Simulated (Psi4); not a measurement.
# wB97M-V/cc-pVDZ run of C4H6O2 (gamma-butyrolactone)

What is the vertical ionisation energy of C4H6O2 (gamma-butyrolactone) at wB97M-V/cc-pVDZ? 

The results are computed with Psi4 1.11.

### 1 The molecule

The species is C4H6O2 (12 atoms), meant as a singlet with charge 0. SMILES: `O=C1CCCO1`. Geometry: relaxed at PBE0-D4/def2-TZVP. This is one conformer, not always the lowest.

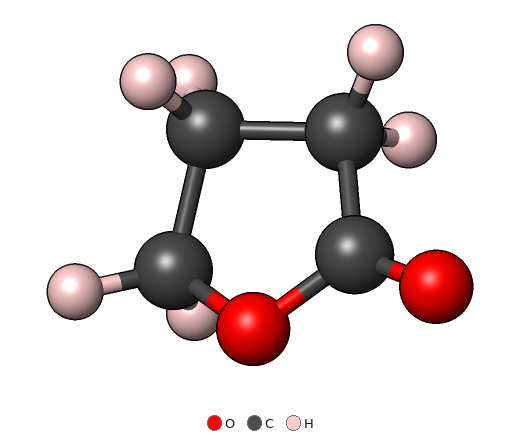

Viewed from a chosen angle; oxygen red, carbon dark grey, hydrogen pink.

### 2 A single-point energy at wB97M-V/cc-pVDZ

calc.inp reads:

```
memory 1.6 GB

molecule m {
  0 1
  O     -2.72160246    -1.33673557     3.91105278
  C     -1.63816578    -0.73523574     2.02979262
  C      1.15849660    -0.90635044     1.45183879
  C      1.47965556     0.82033011    -0.81811913
  C     -1.13001843     0.68101950    -2.02915012
  O     -2.85220143     0.23889918     0.00179524
  H      1.57782683    -2.88071740     0.99822893
  H      2.26052818    -0.40039517     3.11317261
  H      1.87449493     2.75070424    -0.20257864
  H      2.97418326     0.24188494    -2.11165556
  H     -1.27800288    -0.88968306    -3.36762423
  H     -1.70519437     2.41626051    -2.97679108
  units bohr
  symmetry c1
  no_reorient
  no_com
}

set {
  basis                cc-pVDZ
  reference            rks
  puream               true
  e_convergence        1e-09
  d_convergence        1e-08
  scf_type             pk
  dft_radial_points    99
  dft_spherical_points 590
}

energy_value, wavefunction = energy('wb97m-v', return_wfn=True)
```

The run is started by

```
$ psi4 -n 1 calc.inp calc.out
```

calc.out:

```text
[...]
  Running in c1 symmetry.
[...]
  Nuclear repulsion =  242.021748630196356
[...]
  Multiplicity = 1
[...]
  Nalpha       = 23
  Nbeta        = 23
[...]
    Number of basis functions: 114
[...]
   @RKS iter   1:  -306.19516670068759   -2.26006e-01   5.79918e-03 DIIS/ADIIS
[...]
   @RKS iter  13:  -306.39739739591391   -3.63798e-12   2.75713e-09 DIIS
[...]
    Orbital Energies [Eh]
    ---------------------
    Doubly Occupied:
       1A    -19.384955     2A    -19.325260     3A    -10.480850
       4A    -10.423590     5A    -10.379317     6A    -10.377588
       7A     -1.236311     8A     -1.152595     9A     -0.937701
      10A     -0.856052    11A     -0.748056    12A     -0.676092
      13A     -0.635479    14A     -0.612502    15A     -0.562819
      16A     -0.543551    17A     -0.528899    18A     -0.509509
      19A     -0.478128    20A     -0.458017    21A     -0.447272
      22A     -0.392566    23A     -0.365191
[...]
  @RKS Final Energy:  -306.39739739591391
   => Energetics <=
    Nuclear Repulsion Energy =            242.0217486301963561
    One-Electron Energy =                -895.6010084337111721
    Two-Electron Energy =                 376.1977619272685729
    DFT Exchange-Correlation Energy =     -29.1947860963914430
    Empirical Dispersion Energy =           0.0000000000000000
    VV10 Nonlocal Energy =                  0.1788865767237721
    Total Energy =                       -306.3973973959139130
[...]
 Multipole Moments:
 ------------------------------------------------------------------------------------
     Multipole            Electronic (a.u.)      Nuclear  (a.u.)        Total (a.u.)
 ------------------------------------------------------------------------------------
 L = 1.  Multiply by 2.5417464519 to convert [e a0] to [Debye]
 Dipole X            :         40.8964384          -39.6667875            1.2296509
 Dipole Y            :          8.6655707           -8.3860565            0.2795142
 Dipole Z            :        -31.6961474           30.5617092           -1.1344382
 Magnitude           :                                                    1.6962074
[...]
```

Run time: 6 min. Hardware: 1 thread of Intel Xeon Platinum 8375C at 2.90GHz (Ice Lake), shared host; peak memory 0.89 GiB.

### 3 The doublet cation at the same level

c4h6o2.py reads:

```python
import psi4

psi4.set_memory('1600 MB')
psi4.set_num_threads(1)
psi4.set_output_file('output.dat', False)

geom = psi4.geometry("""
1 2
O     -2.72160246    -1.33673557     3.91105278
C     -1.63816578    -0.73523574     2.02979262
C      1.15849660    -0.90635044     1.45183879
C      1.47965556     0.82033011    -0.81811913
C     -1.13001843     0.68101950    -2.02915012
O     -2.85220143     0.23889918     0.00179524
H      1.57782683    -2.88071740     0.99822893
H      2.26052818    -0.40039517     3.11317261
H      1.87449493     2.75070424    -0.20257864
H      2.97418326     0.24188494    -2.11165556
H     -1.27800288    -0.88968306    -3.36762423
H     -1.70519437     2.41626051    -2.97679108
units au
symmetry c1
""")

options = {'reference': 'uks', 'puream': True, 'e_convergence': 1e-09, 'd_convergence': 1e-08, 'scf_type': 'pk', 'dft_radial_points': 99, 'dft_spherical_points': 590, 'maxiter': 100}
psi4.set_options(options)

result, w = psi4.energy('wb97m-v/cc-pVDZ', molecule=geom, return_wfn=True)
print('E =', round(result, 9))
```

The run is started by

```
$ python c4h6o2.py
```

output.dat:

```text
[...]
  Running in c1 symmetry.
[...]
  Nuclear repulsion =  242.021748630196356
[...]
  Multiplicity = 2
[...]
  Nalpha       = 23
  Nbeta        = 22
[...]
    Number of basis functions: 114
[...]
   @UKS iter   1:  -305.80621015513952    1.62951e-01   5.42581e-03 DIIS/ADIIS
[...]
   @UKS iter  29:  -306.02721337825301   -3.16049e-11   9.40500e-09 DIIS
[...]
   @S^2 Observed:                7.563879866E-01
[...]
    Orbital Energies [Eh]
    ---------------------
    Alpha Occupied:
       1A    -19.730478     2A    -19.658729     3A    -10.776941
       4A    -10.623335     5A    -10.622594     6A    -10.577802
       7A     -1.561707     8A     -1.462958     9A     -1.166987
      10A     -1.092165    11A     -0.984170    12A     -0.932854
      13A     -0.888233    14A     -0.882715    15A     -0.846253
      16A     -0.795548    17A     -0.794347    18A     -0.759228
      19A     -0.709436    20A     -0.706782    21A     -0.684286
      22A     -0.669783    23A     -0.630025
    Alpha Virtual:
      24A     -0.171503    25A     -0.059866    26A     -0.024131
[...]
  @UKS Final Energy:  -306.02721337825301
   => Energetics <=
    Nuclear Repulsion Energy =            242.0217486301963561
    One-Electron Energy =                -883.8490861405498435
    Two-Electron Energy =                 364.6082364719617317
    DFT Exchange-Correlation Energy =     -28.9844633888094627
    Empirical Dispersion Energy =           0.0000000000000000
    VV10 Nonlocal Energy =                  0.1763510489481349
    Total Energy =                       -306.0272133782530091
[...]
 Multipole Moments:
 ------------------------------------------------------------------------------------
     Multipole            Electronic (a.u.)      Nuclear  (a.u.)        Total (a.u.)
 ------------------------------------------------------------------------------------
 L = 1.  Multiply by 2.5417464519 to convert [e a0] to [Debye]
 Dipole X            :         -4.7808327            5.7598772            0.9790446
 Dipole Y            :         -1.3434480            1.2350060           -0.1084420
 Dipole Z            :          4.2585270           -4.5197822           -0.2612552
 Magnitude           :                                                    1.0190889
[...]
```

The script printed:

```text
E = -306.027213378
```

Run time: 15 min. Hardware: 1 thread of Intel Xeon Platinum 8375C at 2.90GHz (Ice Lake), shared host; peak memory 0.89 GiB.

### 4 Results

At wB97M-V/cc-pVDZ:

| quantity | value |
| --- | --- |
| singlet C4H6O2: total energy | -306.39740 Eh |
| singlet C4H6O2: dipole moment | 4.31 D |
| singlet C4H6O2: HOMO energy | -9.94 eV |
| singlet C4H6O2: LUMO energy | 2.91 eV |
| singlet C4H6O2: HOMO–LUMO gap | 12.84 eV |
| doublet cation: total energy | -306.02721 Eh |
| doublet cation: HOMO energy (highest over α and β) | -17.08 eV |
| doublet cation: LUMO energy (lowest over α and β) | -10.16 eV |
| doublet cation: ⟨S²⟩ | 0.756 |
| vertical ionisation energy (to the doublet cation) | 10.073 eV |

In words: The vertical ionisation energy comes to 10.07 eV (232 kcal/mol). The negative HOMO energy of the first species, 9.94 eV, lies 0.14 eV below that difference.
